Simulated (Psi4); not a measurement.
# GeH3O (SMILES [O][GeH3]): U-r2SCAN/def2-TZVP

What is the vertical doublet–quartet gap of GeH3O at U-r2SCAN/def2-TZVP? 

The calculation is run with Psi4 1.11.

8 further runs of the same task are left out: 6 that didn't finish, 2 set aside as unsound or not needed.

## (1) Starting point

The species is GeH3O (5 atoms), meant as a doublet with charge 0. As SMILES, `[O][GeH3]`. The coordinates come from a PBE0-D4/def2-TZVP relaxation.

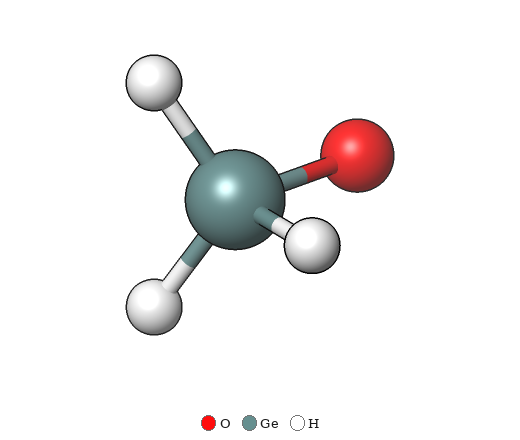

The structure, seen from a chosen angle (oxygen red, germanium teal, hydrogen white).

## (2) Energy and forces at U-r2SCAN/def2-TZVP

input.in reads:

```
memory 2200 MB

molecule system {
  0 2
  O     -2.72857555     0.79103936     1.46888412
  Ge     0.13662720    -0.10639158    -0.10752542
  H     -0.30651358    -0.17234302    -2.97575173
  H      1.03556992    -2.67982062     0.89100587
  H      1.95718935     2.02843202     0.64515250
  units au
  symmetry c1
  no_reorient
  no_com
}

set basis def2-TZVP
set reference uks
set puream true
set e_convergence 1e-09
set d_convergence 1e-08
set scf_type pk
set dft_radial_points 99
set dft_spherical_points 590
set maxiter 100

e_tot, wfn = gradient("r2scan", return_wfn=True)
oeprop(wfn, "DIPOLE", "QUADRUPOLE", "LOWDIN_CHARGES", title="R2SCAN")
```

Started as:

```
psi4 -i input.in -o input.out -n 1
```

input.out:

```text
[...]
  Running in c1 symmetry.
[...]
  Nuclear repulsion =  113.909881341768397
[...]
  Multiplicity = 2
[...]
  Nalpha       = 22
  Nbeta        = 21
[...]
    Number of basis functions: 97
[...]
   @UKS iter   1: -2152.24936923320502   -1.59039e+00   3.26403e-02 ADIIS/DIIS
[...]
   @UKS iter  19: -2153.93809610709604   -1.06411e-10   9.80368e-09 DIIS
[...]
   @S^2 Observed:                7.554635838E-01
[...]
    Orbital Energies [Eh]
    ---------------------
    Alpha Occupied:
       1A   -398.172321     2A    -49.610623     3A    -44.100470
       4A    -44.099782     5A    -44.099520     6A    -19.002528
       7A     -6.180091     8A     -4.332881     9A     -4.330671
      10A     -4.329788    11A     -1.151119    12A     -1.145523
      13A     -1.143727    14A     -1.142224    15A     -1.141876
      16A     -0.927687    17A     -0.530022    18A     -0.391630
      19A     -0.353693    20A     -0.347165    21A     -0.323463
      22A     -0.279446
    Alpha Virtual:
      23A     -0.014747    24A      0.014555    25A      0.042409
[...]
  @UKS Final Energy: -2153.93809610709604
   => Energetics <=
    Nuclear Repulsion Energy =            113.9098813417683971
    One-Electron Energy =               -3226.8592158819978977
    Two-Electron Energy =                1047.6779394808504549
    DFT Exchange-Correlation Energy =     -88.6667010477169981
    Empirical Dispersion Energy =           0.0000000000000000
    VV10 Nonlocal Energy =                  0.0000000000000000
    Total Energy =                      -2153.9380961070960439
[...]
  -Total Gradient:
     Atom            X                  Y                   Z
    ------   -----------------  -----------------  -----------------
       1       -0.001614877374     0.000149518903     0.000657602567
       2        0.001668806952     0.000444037373    -0.000304147720
       3       -0.000409432088    -0.000218437863    -0.000703867170
       4       -0.000088841852    -0.000815340209     0.000214783024
       5        0.000468491770     0.000454622491     0.000135488295
[...]
 Multipole Moments:
 ------------------------------------------------------------------------------------
     Multipole            Electronic (a.u.)      Nuclear  (a.u.)        Total (a.u.)
 ------------------------------------------------------------------------------------
 L = 1.  Multiply by 2.5417464519 to convert [e a0] to [Debye]
 Dipole X            :         15.4542074          -14.7702883            0.6839191
 Dipole Y            :         -2.3008362            2.1000527           -0.2007835
 Dipole Z            :         -7.2383135            6.8706662           -0.3676473
 Magnitude           :                                                    0.8020124
 L = 2.  Multiply by 1.3450342976 to convert [e a0^2] to [Debye ang]
 Quadrupole XX       :        -85.1579154           65.1552858          -20.0026296
 Quadrupole XY       :         17.5479919          -16.4847273            1.0632646
[...]
```

Run time: 1.9 min. Hardware: 1 thread of AMD EPYC 7R43 (Zen 3), shared host; peak memory 1.2 GiB.

## (3) The quartet at the same level

run.py reads:

```python
import psi4

psi4.set_memory('2200 MB')
psi4.set_num_threads(1)
psi4.set_output_file('psi4.out', False)

m = psi4.geometry("""
0 4
O     -1.443900     0.418600     0.777300
Ge     0.072300    -0.056300    -0.056900
H     -0.162200    -0.091200    -1.574700
H      0.548000    -1.418100     0.471500
H      1.035700     1.073400     0.341400
symmetry c1
""")

psi4.set_options({
    'basis': 'def2-TZVP',
    'reference': 'uks',
    'puream': True,
    'e_convergence': 1e-09,
    'd_convergence': 1e-08,
    'scf_type': 'pk',
    'dft_radial_points': 99,
    'dft_spherical_points': 590,
    'maxiter': 100,
})

e_tot, wfn = psi4.gradient('r2scan', return_wfn=True)
psi4.oeprop(wfn, 'MAYER_INDICES', 'QUADRUPOLE', 'WIBERG_LOWDIN_INDICES', title='R2SCAN')
print('gradient / Eh bohr^-1')
print(e_tot.np.round(6))
print(f'energy = {wfn.energy():.10f} Eh')
```

Started as:

```
python run.py
```

psi4.out:

```text
[...]
  Running in c1 symmetry.
[...]
  Nuclear repulsion =  113.909881399441815
[...]
  Multiplicity = 4
[...]
  Nalpha       = 23
  Nbeta        = 20
[...]
    Number of basis functions: 97
[...]
   @UKS iter   1: -2151.82066497139431   -1.16169e+00   3.37046e-02 ADIIS/DIIS
[...]
   @UKS iter  18: -2153.71251289184738   -4.09273e-11   9.93498e-09 DIIS
[...]
   @S^2 Observed:                3.761801294E+00
[...]
    Orbital Energies [Eh]
    ---------------------
    Alpha Occupied:
       1A   -398.166576     2A    -49.605595     3A    -44.095228
       4A    -44.094973     5A    -44.094756     6A    -19.120399
       7A     -6.175822     8A     -4.327536     9A     -4.326954
      10A     -4.326337    11A     -1.152472    12A     -1.142185
      13A     -1.141344    14A     -1.138722    15A     -1.138347
      16A     -1.031203    17A     -0.559306    18A     -0.459380
      19A     -0.458921    20A     -0.421543    21A     -0.353196
      22A     -0.351975    23A     -0.064826
    Alpha Virtual:
      24A     -0.001139    25A      0.021791    26A      0.025794
[...]
  @UKS Final Energy: -2153.71251289184738
   => Energetics <=
    Nuclear Repulsion Energy =            113.9098813994418151
    One-Electron Energy =               -3226.0277981256022031
    Two-Electron Energy =                1046.9739166996982931
    DFT Exchange-Correlation Energy =     -88.5685128653852445
    Empirical Dispersion Energy =           0.0000000000000000
    VV10 Nonlocal Energy =                  0.0000000000000000
    Total Energy =                      -2153.7125128918473820
[...]
  -Total Gradient:
     Atom            X                  Y                   Z
    ------   -----------------  -----------------  -----------------
       1        0.064859686629    -0.028158076901    -0.040770518750
       2       -0.065142227444     0.032896809582     0.043937958558
       3       -0.001617640157    -0.000286117457     0.001308715771
       4       -0.002037747570     0.000496288314     0.000099868725
       5        0.004043499072    -0.005008664560    -0.004651494295
[...]
 Multipole Moments:
 ------------------------------------------------------------------------------------
     Multipole            Electronic (a.u.)      Nuclear  (a.u.)        Total (a.u.)
 ------------------------------------------------------------------------------------
 L = 1.  Multiply by 2.5417464519 to convert [e a0] to [Debye]
 Dipole X            :          0.3884077           -0.5033161           -0.1149085
 Dipole Y            :         -0.1428189            0.2688943            0.1260754
 Dipole Z            :         -0.2275419            0.3491948            0.1216530
 Magnitude           :                                                    0.2095195
 L = 2.  Multiply by 1.3450342976 to convert [e a0^2] to [Debye ang]
 Quadrupole XX       :        -81.1737718           60.0876558          -21.0861159
 Quadrupole XY       :         16.3279725          -15.7665169            0.5614556
[...]
```

The script printed:

```text
gradient / Eh bohr^-1
[[ 0.06486  -0.028158 -0.040771]
 [-0.065142  0.032897  0.043938]
 [-0.001618 -0.000286  0.001309]
 [-0.002038  0.000496  0.0001  ]
 [ 0.004043 -0.005009 -0.004651]]
energy = -2153.7125128918 Eh
```

It took 2.3 min on 1 thread of AMD EPYC 7R43 (Zen 3), shared host; peak memory 1.2 GiB.

## (4) Results

Level: U-r2SCAN/def2-TZVP.

| quantity | value |
| --- | --- |
| doublet: total energy | -2153.93810 Eh |
| doublet: dipole moment | 2.04 D |
| doublet: HOMO energy (highest over α and β) | -7.06 eV |
| doublet: LUMO energy (lowest over α and β) | -5.16 eV |
| doublet: ⟨S²⟩ | 0.755 |
| doublet: largest force on an atom | 0.090 eV/Å |
| quartet: total energy | -2153.71251 Eh |
| quartet: dipole moment | 0.53 D |
| quartet: HOMO energy (highest over α and β) | -1.76 eV |
| quartet: ⟨S²⟩ | 3.762 |
| quartet: largest force on an atom | 4.380 eV/Å |
| vertical energy of the quartet above the doublet | 6.138 eV |

What this shows: At this shape the quartet lies 6.14 eV (592 kJ/mol) above the doublet.
